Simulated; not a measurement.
# Ca2AlO2: a trial structure relaxed, part 3 of 4

Aim: relax a trial structure of Ca2AlO2 and see where it ends.

DFT PBE, scalar-relativistic, plane waves, PAW.

## Step 5: Spin check on a coarse mesh

Input file input.yaml:

```yaml
crystal:
  lattice:
    - [5.7998924237, 0.0, 0.0]
    - [-2.8999462119, 5.0228541782, 0.0]
    - [0.0, 0.0, 5.5477523549]
  atoms:
    - { symbol: Ca, position: [0.0, 0.0, 0.5] }
    - { symbol: Ca, position: [0.3333333333, 0.6666666667, 0.5] }
    - { symbol: Al, position: [0.6666666667, 0.3333333333, 0.5] }
    - { symbol: O, position: [0.0, 0.0, 0.12320723], spin: 1.0 }
    - { symbol: O, position: [0.0, 0.0, 0.87679277], spin: 1.0 }
basis:
  ecutwfc: 420
kpoints:
  mp_grid: { grid: [3, 3, 4] }
hamiltonian:
  xc: pbe
scf:
  occupations: { method: gaussian, width: 0.1 }
  lower_state_search: "off"
output:
  forces: true
  stress: true
  eigenvalues: true
  populations: true
magnetization:
  spin_polarized: true
```

Started as:

```sh
$ dft run input.yaml --threads 1 --pin off --max-ram 2560MiB --backend cpu --events-out ev --progress --plain --runs-dir out
```

Standard output (excerpt; [...] marks lines left out):

```text
[...]
SCF converged after 26 iterations
Magnetization: 0.4936 μB (17.7468 up, 17.2532 down)
Absolute magnetization: 0.5089 μB (∫|ρ↑−ρ↓|, with the PAW one-centre terms)
Spin contamination: 0.0054 ħ² per cell (⟨S²⟩ above its minimum at these occupations)
[...]
       -0.000000      -0.099691       0.000000
        0.000000       0.000000       0.116775
  P = ⅓ Tr σ = -0.0275 GPa (-0.275 kbar)
--- Band table (eV; the first three rows and the last of 18) ---
[... band rows left out ...]
[...]
--- Löwdin populations: 5 sites ---
  site symbol       q [e]    m [muB]
     0     Ca      8.4415    -0.0095
     1     Ca      8.5660    -0.0075
     2     Al      4.1000     0.4113
     3      O      6.5635     0.0173
     4      O      6.5635     0.0173
  spilling = 0.021872 (of n_electrons = 35.000000)
```

It took 24 s on 1 thread of Arm Neoverse V1, shared host; peak memory 0.36 GiB.

By site:

| atom | moment in the atom's sphere (μB) | Löwdin electrons |
| --- | --- | --- |
| Ca1 | 0.01 | 8.44 |
| Ca2 | 0.06 | 8.57 |
| Al3 | 0.17 | 4.10 |
| O4 | 0.01 | 6.56 |
| O5 | 0.01 | 6.56 |

The Löwdin counts miss 0.77 of the 35 electrons, which the atomic orbitals do not span, so they are no charges.

The same cell is solved with trial moments on O. The largest site moment that stays is 0.17 μB and the cell's total 0.49 μB. The workflow keeps spin only above 0.25 μB on a site, so the next run goes without spin, although a moment survived, so a magnetic state may lie a little lower.

## Step 6: Relaxation on the finer mesh

The end of the coarse run is made exact in the group found at a tolerance of 0.06 Å and reduced to its primitive cell.

Input file input.yaml:

```yaml
crystal:
  lattice:
    - [5.7998924237, 0.0, 0.0]
    - [-2.8999462119, 5.0228541782, 0.0]
    - [0.0, 0.0, 5.5477523549]
  atoms:
    - { symbol: Ca, position: [0.0, 0.0, 0.5] }
    - { symbol: Ca, position: [0.3333333333, 0.6666666667, 0.5] }
    - { symbol: Al, position: [0.6666666667, 0.3333333333, 0.5] }
    - { symbol: O, position: [0.0, 0.0, 0.12320723] }
    - { symbol: O, position: [0.0, 0.0, 0.87679277] }
basis:
  ecutwfc: 420
kpoints:
  mp_grid: { grid: [6, 6, 8] }
hamiltonian:
  xc: pbe
scf:
  occupations: { method: gaussian, width: 0.1 }
output:
  forces: true
  stress: true
  eigenvalues: true
  write_density: true
  write_potential: true
  elf: true
  volumetric_format: npy
relax:
  adjacent_minimum: "off"
  f_tol: 0.01
  max_steps: 80
  cell: { stress_tol: 0.05 }
```

Started as:

```sh
$ dft run input.yaml --threads 1 --pin off --max-ram 2560MiB --backend cpu --events-out ev --progress --plain --runs-dir out
```

Standard output:

```text
Warning: RAYON_NUM_THREADS=1 ignored (pool sized by the plan → 1); use --threads N
Engine: dft, aarch64-unknown-linux-gnu
Pseudopotentials: kind: paw
Pseudopotential: Ca, paw, valence charge 10, recommended cutoff 420 eV (normal), Ca.paw
Pseudopotential: Al, paw, valence charge 3, recommended cutoff 420 eV (normal), Al.paw
Pseudopotential: O, paw, valence charge 6, recommended cutoff 420 eV (normal), O.paw
Functional definition: PBE
  parameter kappa = 0.804
  parameter beta = 0.06672455060314922
  exchange = pbe_x(kappa = kappa, mu = beta*pi^2/3)
  correlation = pbe_c(beta = beta)
Crystal: 5 atoms, lattice volume = 161.617 Å³
Basis set: ecut = 420 eV, 3211 PW (Γ), exchange–correlation on 80×80×80 points (8 copies of the dense FFT grid, shifted against one another)
Bands: 23, of which v1, the nominal top of the filled ones, is band 18 counted from 1 (17 counted from 0)
Symmetry: 12 space group operations
Space group: P-6m2 (ITA 187), of the structure as read, at distance tolerance 5.4e-5 Å
k-points: 35 of 288 (time reversal used)
Non-local potential: Ca, projectors of the file, l = 0: 3, l = 1: 2, l = 2: 2
Non-local potential: Al, projectors of the file, l = 0: 2, l = 1: 2, l = 2: 1
Non-local potential: O, projectors of the file, l = 0: 2, l = 1: 2, l = 2: 1
PAW form: soft (Blöchl's): semilocal exchange-correlation on the pseudo side does not see the compensation charge
PAW one-centre angular grid: Ca, 110 points (default); XC on 64 Gauss nodes
PAW one-centre angular grid: Al, 110 points (default); XC on 64 Gauss nodes
PAW one-centre angular grid: O, 110 points (default); XC on 64 Gauss nodes
Initial density: superposition of atomic densities (neutral atoms: chi_scale 0, normalization atom), corrected by the library's trained network
Initial wavefunctions: pseudopotential atomic-orbital guess
Functional: x = pbe(κ = 0.804, μ = 0.2195149727645171), c = pbe(β = 0.06672455060314922)
SCF iter   1: F=—  HF=-5302.052527 eV  |F-HF|=—  |Δ(HF+E_count)|=         —  Δρ=3.75e-3  dr2=4.87e-2  ethr=1.77e-3  ⟨swp⟩=9.5  Hψ=4833  notcnv=0
preconditioner: auto → LDOS  [metal: Δε(μ)=0.030 eV  Ē_g=4.764 eV  σ=0.100 eV  W_gap=0.16  n_scr=20 (ndim 8)  ℏωp=11.3 eV  f_vac=0.195  D(μ)=3.60/eV (n_scr^D=20)  β→1.0]
SCF iter   2: F=—  HF=-5302.062121 eV  |F-HF|=—  |Δ(HF+E_count)|=   9.59e-3  Δρ=2.04e-3  dr2=8.84e-3  ethr=1.39e-4  ⟨swp⟩=2.0  Hψ=1548  notcnv=0  defer=10
SCF iter   3: F=—  HF=-5302.062314 eV  |F-HF|=—  |Δ(HF+E_count)|=   1.92e-4  Δρ=1.03e-3  dr2=2.35e-3  ethr=2.53e-5  ⟨swp⟩=2.0  Hψ=1177  notcnv=0  defer=10
SCF iter   4: F=—  HF=-5302.062098 eV  |F-HF|=—  |Δ(HF+E_count)|=   2.15e-4  Δρ=3.61e-4  dr2=2.24e-4  ethr=6.70e-6  ⟨swp⟩=2.0  Hψ=1083  notcnv=0  defer=10
SCF iter   5: F=—  HF=-5302.062144 eV  |F-HF|=—  |Δ(HF+E_count)|=   4.62e-5  Δρ=8.01e-5  dr2=9.74e-6  ethr=6.40e-7  ⟨swp⟩=2.0  Hψ=1065  notcnv=0  defer=10
SCF iter   6: F=—  HF=-5302.062119 eV  |F-HF|=—  |Δ(HF+E_count)|=   2.55e-5  Δρ=3.20e-5  dr2=1.19e-6  ethr=2.78e-8  ⟨swp⟩=2.0  Hψ=1386  notcnv=0  defer=16
SCF iter   7: F=—  HF=-5302.062120 eV  |F-HF|=—  |Δ(HF+E_count)|=   6.74e-7  Δρ=9.09e-6  dr2=1.48e-7  ethr=3.39e-9  ⟨swp⟩=2.0  Hψ=1094  notcnv=0  defer=17
SCF iter   8: F=-5302.062120 eV  HF=-5302.062120 eV  |F-HF|=7.41e-10  |Δ(HF+E_count)|=   5.32e-8  Δρ=2.37e-6  dr2=1.06e-8  ethr=2.86e-10  ⟨swp⟩=12.2  Hψ=5548  notcnv=0
SCF 1 converged in 8 iterations: F = -5302.062120 eV  dr2 = 1.06e-8
relax step   1: F+E_penalty+E_count = -5302.06211973 eV  Δ(F+E_penalty+E_count) = +0.000e0 eV  max|allowed force component| = 4.383e-2 eV/Å  Δτ_max = 0.0000 Å  P = +0.029 GPa  Ω = 161.617 Å³  (8 SCF iters, dr2 threshold 1.00e-7 eV, accepted)
Crystal: 5 atoms, lattice volume = 161.619 Å³
Initial density: handed on by an earlier stage of this run
Initial wavefunctions: those handed on with the density
iter 1 solved again at ethr=3.06e-7 eV; its pass at ethr=3.10e-3 eV (dr2=1.07e-4 eV) is discarded
SCF iter   1: F=—  HF=-5302.062306 eV  |F-HF|=—  |Δ(HF+E_count)|=         —  Δρ=2.26e-4  dr2=1.08e-4  ethr=3.06e-7  ⟨swp⟩=2.0  Hψ=4456  notcnv=0
preconditioner: auto → LDOS  [metal: Δε(μ)=0.029 eV  Ē_g=4.803 eV  σ=0.100 eV  W_gap=0.16  n_scr=20 (ndim 8)  ℏωp=11.3 eV  f_vac=0.216  D(μ)=3.66/eV (n_scr^D=20)  β→1.0]
SCF iter   2: F=—  HF=-5302.062251 eV  |F-HF|=—  |Δ(HF+E_count)|=   5.48e-5  Δρ=6.68e-5  dr2=4.07e-6  ethr=3.06e-7  ⟨swp⟩=2.0  Hψ=1146  notcnv=0
SCF iter   3: F=—  HF=-5302.062253 eV  |F-HF|=—  |Δ(HF+E_count)|=   1.66e-6  Δρ=2.05e-5  dr2=6.26e-7  ethr=1.16e-8  ⟨swp⟩=2.0  Hψ=1222  notcnv=0
SCF iter   4: F=-5302.062253 eV  HF=-5302.062253 eV  |F-HF|=5.17e-8  |Δ(HF+E_count)|=   1.48e-8  Δρ=6.42e-6  dr2=1.07e-7  ethr=3.43e-10  ⟨swp⟩=9.7  Hψ=5634  notcnv=0
SCF 2 converged in 4 iterations: F = -5302.062253 eV  dr2 = 1.07e-7
relax step   2: F+E_penalty+E_count = -5302.06225310 eV  Δ(F+E_penalty+E_count) = -1.334e-4 eV  max|allowed force component| = 2.366e-2 eV/Å  Δτ_max = 0.0006 Å  P = +0.008 GPa  Ω = 161.619 Å³  energy of the carried Pulay correction = -1.461e-6 eV  (4 SCF iters, dr2 threshold 1.20e-7 eV, accepted)
iter 1 solved again at ethr=1.53e-7 eV; its pass at ethr=3.10e-3 eV (dr2=5.37e-5 eV) is discarded
SCF iter   1: F=—  HF=-5302.062327 eV  |F-HF|=—  |Δ(HF+E_count)|=         —  Δρ=1.52e-4  dr2=5.36e-5  ethr=1.53e-7  ⟨swp⟩=2.3  Hψ=4463  notcnv=0
preconditioner: auto → LDOS  [metal: Δε(μ)=0.030 eV  Ē_g=4.805 eV  σ=0.100 eV  W_gap=0.17  n_scr=20 (ndim 8)  ℏωp=11.3 eV  f_vac=0.216  D(μ)=3.66/eV (n_scr^D=20)  β→1.0]
SCF iter   2: F=—  HF=-5302.062278 eV  |F-HF|=—  |Δ(HF+E_count)|=   4.95e-5  Δρ=3.76e-5  dr2=1.34e-6  ethr=1.53e-7  ⟨swp⟩=2.1  Hψ=1198  notcnv=0
SCF iter   3: F=—  HF=-5302.062279 eV  |F-HF|=—  |Δ(HF+E_count)|=   1.38e-6  Δρ=1.41e-5  dr2=3.09e-7  ethr=1.00e-10  ⟨swp⟩=10.3  Hψ=6089  notcnv=0
SCF iter   4: F=—  HF=-5302.062279 eV  |F-HF|=—  |Δ(HF+E_count)|=   1.15e-9  Δρ=4.91e-6  dr2=7.14e-8  ethr=8.83e-10  ⟨swp⟩=2.0  Hψ=1043  notcnv=0
SCF iter   5: F=-5302.062279 eV  HF=-5302.062279 eV  |F-HF|=1.42e-9  |Δ(HF+E_count)|=   4.42e-9  Δρ=1.69e-6  dr2=4.71e-9  ethr=1.00e-10  ⟨swp⟩=7.8  Hψ=4316  notcnv=0
SCF 3 converged in 5 iterations: F = -5302.062279 eV  dr2 = 4.71e-9
relax step   3: F+E_penalty+E_count = -5302.06227905 eV  Δ(F+E_penalty+E_count) = -2.595e-5 eV  max|allowed force component| = 4.780e-3 eV/Å  Δτ_max = 0.0005 Å  P = -0.002 GPa  Ω = 161.617 Å³  energy of the carried Pulay correction = +2.749e-7 eV  (5 SCF iters, dr2 threshold 3.50e-8 eV, accepted)
Initial wavefunctions: pseudopotential atomic-orbital guess (no wavefunctions were taken with the density)
iter 1 solved again at ethr=9.38e-6 eV; its pass at ethr=3.10e-3 eV (dr2=3.28e-3 eV) is discarded
SCF iter   1: F=—  HF=-5302.062174 eV  |F-HF|=—  |Δ(HF+E_count)|=         —  Δρ=1.41e-5  dr2=8.42e-8  ethr=9.38e-6  ⟨swp⟩=2.5  Hψ=6343  notcnv=0
eigensolver tolerance schedule: the retry pair's looser diagonalisation over-reported the residual by 39029.47 of it (diagonalisation noise at an unbounded share of the residual, at the tolerance the schedule requests for it); recorded, not acted on — ethr = c·dr2/N_el stays at c = 1.0e-1
preconditioner: auto → LDOS  [metal: Δε(μ)=0.031 eV  Ē_g=4.807 eV  σ=0.100 eV  W_gap=0.17  n_scr=20 (ndim 8)  ℏωp=11.3 eV  f_vac=0.216  D(μ)=3.66/eV (n_scr^D=20)  β→1.0]
SCF iter   2: F=—  HF=-5302.062137 eV  |F-HF|=—  |Δ(HF+E_count)|=   3.73e-5  Δρ=1.38e-5  dr2=8.79e-8  ethr=2.40e-10  ⟨swp⟩=3.6  Hψ=2142  notcnv=0
SCF iter   3: F=—  HF=-5302.062137 eV  |F-HF|=—  |Δ(HF+E_count)|=   4.32e-8  Δρ=6.53e-6  dr2=1.63e-8  ethr=2.40e-10  ⟨swp⟩=2.1  Hψ=1423  notcnv=0
SCF iter   4: F=—  HF=-5302.062137 eV  |F-HF|=—  |Δ(HF+E_count)|=   1.62e-8  Δρ=2.93e-6  dr2=4.00e-9  ethr=4.65e-11  ⟨swp⟩=2.0  Hψ=908  notcnv=0
SCF iter   5: F=-5302.062137 eV  HF=-5302.062137 eV  |F-HF|=1.18e-11  |Δ(HF+E_count)|=   3.37e-9  Δρ=1.31e-7  dr2=2.90e-11  ethr=1.00e-12  ⟨swp⟩=6.3  Hψ=4860  notcnv=0
SCF 4 converged in 5 iterations: F = -5302.062137 eV  dr2 = 2.90e-11
relax step   4: F+E_penalty+E_count = -5302.06213670 eV  Δ(F+E_penalty+E_count) = +1.424e-4 eV  max|allowed force component| = 4.728e-3 eV/Å  Δτ_max = 0.0000 Å  P = -0.003 GPa  Ω = 161.617 Å³  stress off target by 6.29e-2 GPa  SCF on the basis re-selected at this cell (its energy is not comparable with the rows above)  (5 SCF iters)
basis re-selected at this cell: Δ(F+E_penalty+E_count) = +1.424e-4 eV, ΔP = -0.001 GPa vs the last step (what re-selecting the basis moved, of the pressure what is left beyond the Pulay correction that the steps carried, after the strain that the cell walked since its last selection, with what the two solves' SCF thresholds leave and, on support functions, any second-order correction that the steps lacked; it is no measure of the basis error at this ecutwfc). This SCF's stress stands 6.29e-2 GPa from its target on what of the cell is left free (relax.cell.stress_tol is 5.00e-2 GPa) and its largest allowed force component is 4.73e-3 eV/Å (relax.f_tol is 1.00e-2 eV/Å): not within both, so this SCF does not close the relaxation
Crystal: 5 atoms, lattice volume = 161.702 Å³
iter 1 solved again at ethr=3.34e-7 eV; its pass at ethr=3.10e-3 eV (dr2=1.17e-4 eV) is discarded
SCF iter   1: F=—  HF=-5302.062082 eV  |F-HF|=—  |Δ(HF+E_count)|=         —  Δρ=2.16e-4  dr2=1.24e-4  ethr=3.34e-7  ⟨swp⟩=2.3  Hψ=4414  notcnv=0
preconditioner: auto → LDOS  [metal: Δε(μ)=0.032 eV  Ē_g=4.810 eV  σ=0.100 eV  W_gap=0.17  n_scr=20 (ndim 8)  ℏωp=11.3 eV  f_vac=0.216  D(μ)=3.67/eV (n_scr^D=20)  β→1.0]
SCF iter   2: F=—  HF=-5302.062066 eV  |F-HF|=—  |Δ(HF+E_count)|=   1.64e-5  Δρ=8.47e-5  dr2=8.78e-6  ethr=3.34e-7  ⟨swp⟩=2.0  Hψ=1042  notcnv=0
SCF iter   3: F=—  HF=-5302.062027 eV  |F-HF|=—  |Δ(HF+E_count)|=   3.89e-5  Δρ=2.45e-5  dr2=1.09e-6  ethr=2.51e-8  ⟨swp⟩=2.0  Hψ=1394  notcnv=0
SCF iter   4: F=—  HF=-5302.062027 eV  |F-HF|=—  |Δ(HF+E_count)|=   1.24e-7  Δρ=4.41e-6  dr2=6.07e-8  ethr=3.11e-9  ⟨swp⟩=2.1  Hψ=1039  notcnv=0
SCF iter   5: F=-5302.062027 eV  HF=-5302.062027 eV  |F-HF|=1.53e-9  |Δ(HF+E_count)|=   1.30e-8  Δρ=1.74e-6  dr2=3.39e-9  ethr=2.83e-11  ⟨swp⟩=7.9  Hψ=4478  notcnv=0
SCF 5 converged in 5 iterations: F = -5302.062027 eV  dr2 = 3.39e-9
relax step   5: F+E_penalty+E_count = -5302.06202709 eV  Δ(F+E_penalty+E_count) = +1.096e-4 eV  max|allowed force component| = 4.030e-3 eV/Å  Δτ_max = 0.0001 Å  P = +0.001 GPa  Ω = 161.702 Å³  energy of the carried Pulay correction = -1.368e-4 eV  (5 SCF iters, dr2 threshold 9.90e-9 eV, accepted)
iter 1 solved again at ethr=9.27e-6 eV; its pass at ethr=3.10e-3 eV (dr2=3.24e-3 eV) is discarded
SCF iter   1: F=—  HF=-5302.062271 eV  |F-HF|=—  |Δ(HF+E_count)|=         —  Δρ=1.67e-5  dr2=1.18e-7  ethr=9.27e-6  ⟨swp⟩=2.5  Hψ=6335  notcnv=0
eigensolver tolerance schedule: the retry pair's looser diagonalisation over-reported the residual by 27481.60 of it (diagonalisation noise at an unbounded share of the residual, at the tolerance the schedule requests for it); recorded, not acted on — ethr = c·dr2/N_el stays at c = 1.0e-1
preconditioner: auto → LDOS  [metal: Δε(μ)=0.030 eV  Ē_g=4.806 eV  σ=0.100 eV  W_gap=0.17  n_scr=20 (ndim 8)  ℏωp=11.3 eV  f_vac=0.216  D(μ)=3.66/eV (n_scr^D=20)  β→1.0]
SCF iter   2: F=—  HF=-5302.062234 eV  |F-HF|=—  |Δ(HF+E_count)|=   3.69e-5  Δρ=1.60e-5  dr2=1.46e-7  ethr=3.37e-10  ⟨swp⟩=3.4  Hψ=2110  notcnv=0
SCF iter   3: F=—  HF=-5302.062234 eV  |F-HF|=—  |Δ(HF+E_count)|=   2.63e-8  Δρ=7.02e-6  dr2=2.05e-8  ethr=3.37e-10  ⟨swp⟩=2.4  Hψ=1248  notcnv=0
SCF iter   4: F=—  HF=-5302.062235 eV  |F-HF|=—  |Δ(HF+E_count)|=   1.47e-8  Δρ=3.45e-6  dr2=5.59e-9  ethr=5.85e-11  ⟨swp⟩=1.2  Hψ=827  notcnv=0
SCF iter   5: F=-5302.062235 eV  HF=-5302.062235 eV  |F-HF|=1.82e-12  |Δ(HF+E_count)|=   3.77e-9  Δρ=1.78e-7  dr2=3.32e-11  ethr=1.00e-12  ⟨swp⟩=5.7  Hψ=4860  notcnv=0
SCF 6 converged in 5 iterations: F = -5302.062235 eV  dr2 = 3.32e-11
relax step   6: F+E_penalty+E_count = -5302.06223451 eV  Δ(F+E_penalty+E_count) = -2.074e-4 eV  max|allowed force component| = 4.062e-3 eV/Å  Δτ_max = 0.0000 Å  P = +0.002 GPa  Ω = 161.702 Å³  stress off target by 5.66e-3 GPa  SCF on the basis re-selected at this cell (its energy is not comparable with the rows above)  (5 SCF iters)
basis re-selected at this cell: Δ(F+E_penalty+E_count) = -2.074e-4 eV, ΔP = +0.001 GPa vs the last step (what re-selecting the basis moved, of the pressure what is left beyond the Pulay correction that the steps carried, after the strain that the cell walked since its last selection, with what the two solves' SCF thresholds leave and, on support functions, any second-order correction that the steps lacked; it is no measure of the basis error at this ecutwfc). This SCF's stress stands 5.66e-3 GPa from its target on what of the cell is left free (relax.cell.stress_tol is 5.00e-2 GPa) and its largest allowed force component is 4.06e-3 eV/Å (relax.f_tol is 1.00e-2 eV/Å): within both
SCF converged after 5 iterations
Free energy (F): -5302.062235 eV
Harris-Foulkes:  -5302.062235 eV  (|F-HF|=1.82e-12)
Internal energy: -5302.043923 eV  (E = F + TS)
E sigma→0 (E₀):  -5302.053079 eV
Entropy (-TS):   -0.018312 eV (-3.662 meV/atom)
Fermi energy:    2.752598 eV
--- Per-component energies (eV) ---
  E_band       = -461.394452
  E_kinetic    = 920.337924
  E_local      = -3466.988933  (includes V_loc(G=0)·N_el)
  E_nonlocal   = 235.597819
  E_hartree    = 1302.413930
  E_xc         = -456.663626
  E_vxc        = -552.602932  (∫ρ·V_xc dr)
  E_paw        = -2498.784027  (= ΣΔE_a)
  E_vpaw       = -202.570764  (= ΣTr[D̂ρ^β])
  E_aug_tail   = 0.004642  (compensation charges beyond the density's cutoff)
  E_ewald      = -1337.961652
  E_smearing   = -0.018312  (= −TS)
  E_closure    = -0.000000  (closes the sum)
  Σ components = -5302.062235   (vs F -5302.062235, Δ=0.00e0)
--- Forces (eV/Å), atoms counted from 1 ---
  atom   1  Ca     0.00000000     0.00000000     0.00000000
  atom   2  Ca     0.00000000    -0.00000000     0.00000000
  atom   3  Al     0.00000000     0.00000000     0.00000000
  atom   4  O     -0.00000000     0.00000000    -0.00406241
  atom   5  O     -0.00000000     0.00000000     0.00406241
  max |Σ_I F_I| component: 5.44e-17 eV/Å
--- Stress (GPa, compression-positive) ---
        0.005664       0.000000       0.000000
        0.000000       0.005664       0.000000
        0.000000       0.000000      -0.004628
  P = ⅓ Tr σ = 0.0022 GPa (0.022 kbar)
--- Band table (eV; the first three rows and the last of 35) ---
  k-point 0: bands = ["-39.7814", "-37.3409", "-20.8832", "-20.7180", "-20.7180", "-19.9833", "-18.7457", "-18.4860", "-18.4860", "-11.2558", "-4.7373", "-2.3329", "-2.3329", "-2.0353", "1.7544", "1.7544", "2.4384", "2.4384", "3.9507", "4.0473", "4.9480", "4.9480", "4.9665"]
  k-point 1: bands = ["-39.7814", "-37.3408", "-20.8834", "-20.7180", "-20.7180", "-20.0617", "-18.6231", "-18.4859", "-18.4859", "-11.3920", "-4.5639", "-2.3493", "-2.3493", "-2.0230", "1.7830", "1.7830", "2.4742", "2.4742", "3.5888", "4.3382", "4.9252", "4.9252", "5.0028"]
  k-point 2: bands = ["-39.7813", "-37.3407", "-20.8838", "-20.7180", "-20.7180", "-20.2123", "-18.4857", "-18.4857", "-18.3601", "-11.7093", "-4.1502", "-2.3884", "-2.3884", "-1.9954", "1.8459", "1.8459", "2.5696", "2.5696", "3.1888", "4.6273", "4.8753", "4.8753", "5.0757"]
  k-point 34: bands = ["-39.7811", "-37.3409", "-20.8835", "-20.7214", "-20.7137", "-20.3757", "-18.4920", "-18.4825", "-18.0232", "-12.1401", "-3.5523", "-2.4867", "-2.4742", "-1.4474", "1.2237", "2.0769", "2.2413", "2.7910", "3.1977", "4.2818", "4.5553", "4.7006", "5.0736"]
--- Relaxed structure (4 steps of the walk, 4 accepted, 2 SCFs on fresh bases) ---
  F+E_penalty+E_count = -5302.06223451 eV   max|allowed force component| = 4.062e-3 eV/Å   (the final SCF, on the basis selected at the relaxed cell)
  cell:  # Å, volume = 161.7022 Å³
    - [5.798935748451396, 2.8862670749155187e-11, 0.0]
    - [-2.899467874250694, 5.022025673058206, 0.0]
    - [0.0, 0.0, 5.552502827591478]
  atoms:
    - { symbol: Ca, position: [-1.9538725936289612e-35, -1.099175683402218e-34, 0.5] }
    - { symbol: Ca, position: [0.33333333333333337, 0.6666666666666667, 0.5] }
    - { symbol: Al, position: [0.6666666666666667, 0.3333333333333333, 0.5] }
    - { symbol: O, position: [3.5086765780263243e-34, -3.3230892756071004e-35, 0.12303480269603234] }
    - { symbol: O, position: [-4.223567124691904e-34, -3.3997759509674555e-34, 0.8769651973039676] }
```

Run time: 91 s. Hardware: 1 thread of Arm Neoverse V1, shared host; peak memory 0.41 GiB.

The steps of the relaxation:

```csv
step,energy from step 1 (eV/cell),largest force component (eV/Å),pressure (GPa),volume (Å³)
1,0.0000,0.0438,0.03,161.62
2,-0.0001,0.0237,0.01,161.62
3,-0.0002,0.0048,0.00,161.62
4,0.0000,0.0047,0.00,161.62
5,0.0001,0.0040,0.00,161.70
6,-0.0001,0.0041,0.00,161.70
```

Step 1 is the start. Steps 4, 6 each repeat the geometry before them on a plane-wave basis chosen anew, so the energy can jump there without any move.

|  | before | after | change |
| --- | --- | --- | --- |
| a (Å) | 5.800 | 5.799 | 0.0 % |
| b (Å) | 5.800 | 5.799 | 0.0 % |
| c (Å) | 5.548 | 5.553 | +0.1 % |
| volume (Å³/atom) | 32.32 | 32.34 | +0.1 % |
| shortest distance (Å) | 1.367 | 1.366 | -0.1 % |
| space group (0.01 Å) | P-6m2 | P-6m2 | same |

Forces and stress were held to the start's 12 operations: a distortion of lower symmetry was not tested.

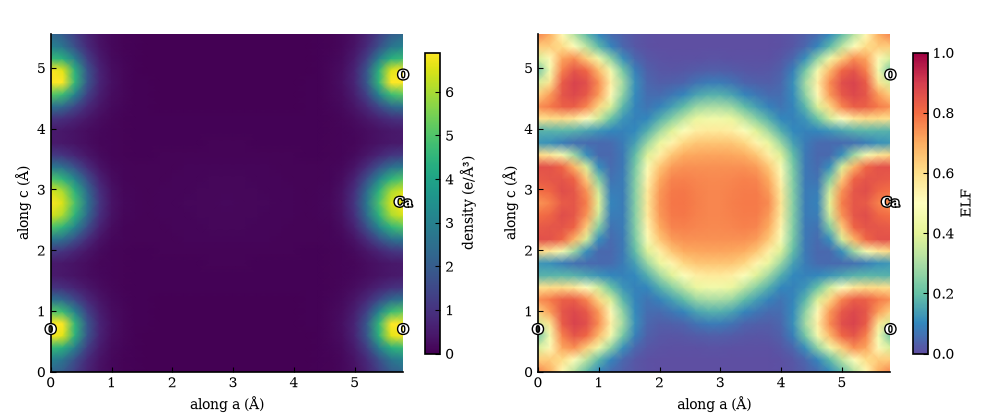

Density (left) and ELF (right) in a lattice plane of the grid's cell (edges 5.80 and 5.55 Å, at 1.000 of the third edge), which holds Ca and O. Only atoms in the plane are labelled. Both are smooth fields of the valence electrons: close to the nuclei they are not physical.

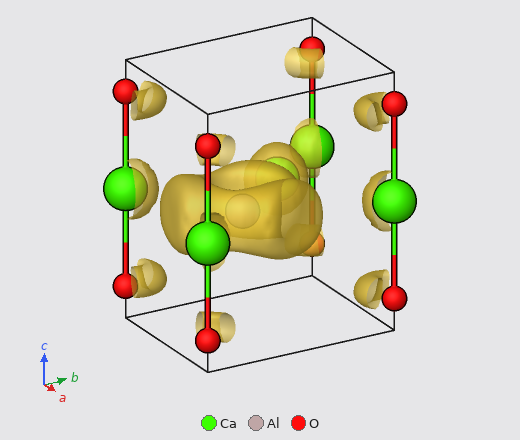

Surface of ELF = 0.83, drawn in one cell.

The highest ELF values outside the cores: 0.95 beside Al, off the lines to its neighbours, 1.1 Å from Al; 0.89 beside O, off the lines to its neighbours, 0.6 Å from O; 0.76 on the O–O line, 0.7 Å from O.

(Part 3 of 4 ends here.)
